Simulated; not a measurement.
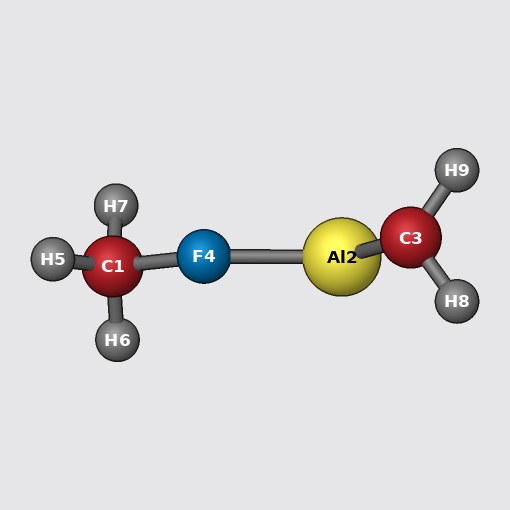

The questions are on Mulliken charges. State: charge +1, singlet. The geometry was computed by an optimisation with PBE0-D4/def2-TZVP. No frequency run is at hand to confirm it as a minimum. Method: RKS PBE0-D4/def2-TZVP.

### Which atom carries the highest charge (most positive or least negative)?

Al2 (0.60 e).

### And the lowest?

C3 (−0.36 e).

List the Mulliken charges.

```csv
atom,value (e)
C1,−0.15
Al2,0.60
C3,−0.36
F4,−0.10
H5,0.21
H6,0.20
H7,0.20
H8,0.20
H9,0.20
```

Mulliken values depend strongly on the basis set and can even reverse the polarity of a bond.

Time and hardware: the PBE0-D4/def2-TZVP run behind this (9 atoms in its input) took 31 s on 2 threads of Arm Neoverse V2. The host was shared, and the program was a development build.
